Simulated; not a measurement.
C2H3AlO2

```xyz
8

C     1.5497    1.1255    0.4589
C     0.5783    0.2395    0.1933
O     0.5751   -1.1777    0.4270
Al   -0.9608   -0.7096   -0.3035
O    -2.3994   -1.4842   -0.7867
H     2.4994    0.7972    0.9167
H     1.4130    2.1908    0.2243
H    -3.1631   -1.0387   -1.1858
```

Method: RKS revPBE-D4/def2-SVP.

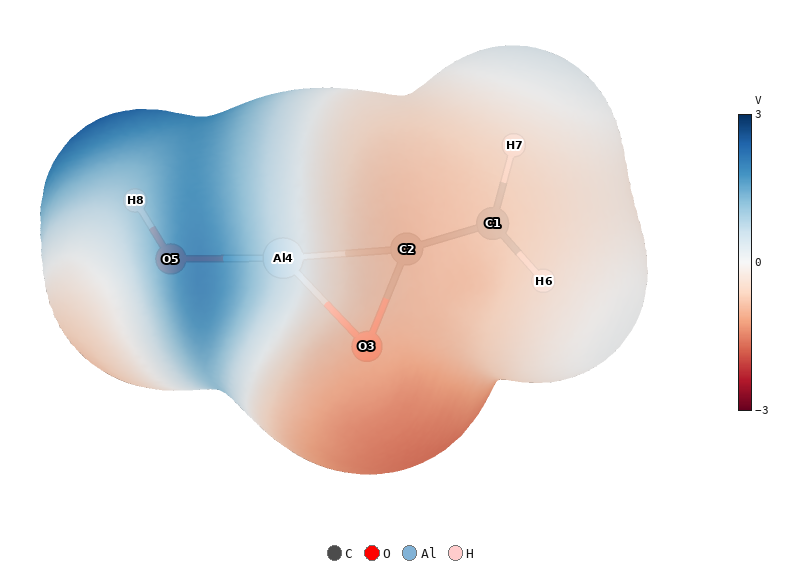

Figure 1. The molecular electrostatic potential painted on the density surface at 0.001 e/bohr³, seen at a tilt; red is negative and blue positive.

### Where is the surface potential most negative and most positive?

The most negative region (about −1.6 V) lies over O3, the most positive (about +2.4 V) over H8. O3 is a likely acceptor of a hydrogen bond.

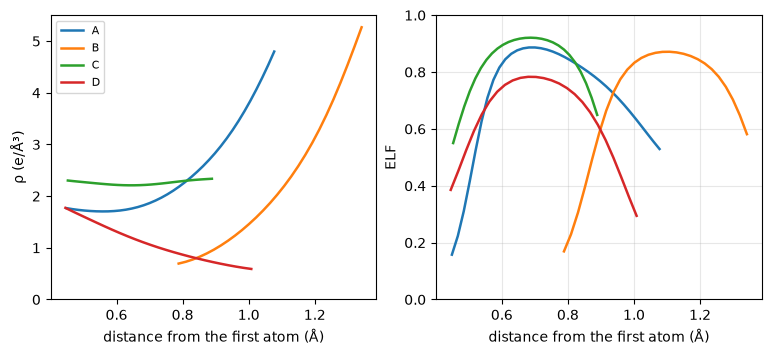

Figure 2. Total electron density and electron localisation function along straight lines between neighbouring atoms. The curves leave out the atomic cores.

### Which curve belongs to which contact (Al–O, C–Al, C–C and C–O)? The first atom named is at distance zero.

Curve A: C–O (1.44 Å): the density is about 1.9 e/Å³ at the midpoint, with its minimum of 1.7 e/Å³ about 0.6 Å from C; the ELF peaks at about 0.90 between the atoms, as expected for a polar covalent bond. Curve B: Al–O (1.70 Å): the density is about 0.83 e/Å³ at the midpoint; the ELF peaks at about 0.85 in the valence shell of O, 0.6 Å from its nucleus, and is about 0.40 at the midpoint. Curve C: C–C (1.34 Å): ρ is about 2.2 e/Å³ halfway; the ELF peaks at about 0.90 between the atoms: a multiple bond. Curve D: C–Al (1.88 Å): ρ is about 0.66 e/Å³ halfway; the ELF peaks at about 0.80 in the valence shell of C, 0.7 Å from its nucleus, and is about 0.50 at the midpoint.

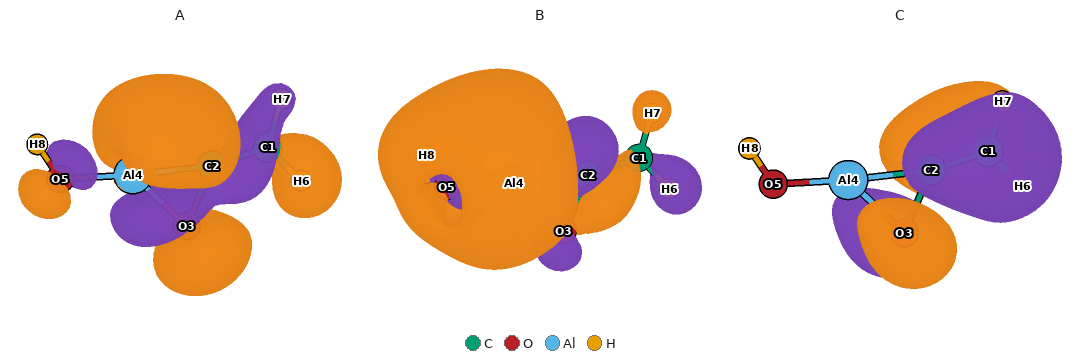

Figure 3. Three frontier orbitals at ±0.06 Å⁻³ᐟ² (orange and purple are the two phases), in no order.

### Which picture is the HOMO−1, the HOMO and the LUMO?

A is the HOMO−1 (−5.55 eV). Its weight (Hirshfeld) is mainly on O3 (about 40 %), C2 (about 25 %) and Al4 (about 25 %); it is symmetric in the molecular plane (an in-plane orbital: σ, lone-pair or in-plane π type). C is the HOMO (−5.00 eV). It lies mainly on C1 (about 40 %), O3 (about 25 %) and C2 (about 20 %); it changes sign across the molecular plane (π type); π-bonding across C1–C2; π-antibonding (a node) across C2–O3. B is the LUMO (−2.29 eV). It lies mainly on Al4 (about 55 %), C2 (about 15 %), O5 (about 15 %) and H8 (about 5 %); it is symmetric in the molecular plane (an in-plane orbital: σ, lone-pair or in-plane π type).

### What is the HOMO–LUMO gap?

2.71 eV between the orbital energies.

The revPBE-D4/def2-SVP relaxation behind this (8 atoms in its input) took 52 s (wall time) on one thread of Intel Xeon at 2.7 GHz, with a peak memory of 0.14 GiB. Command: `dft run input.yaml --threads 1 --pin off --max-ram 2048MiB --backend cpu --events-out ev --progress --plain --runs-dir out`. The host was shared with other jobs. The program was a development build.
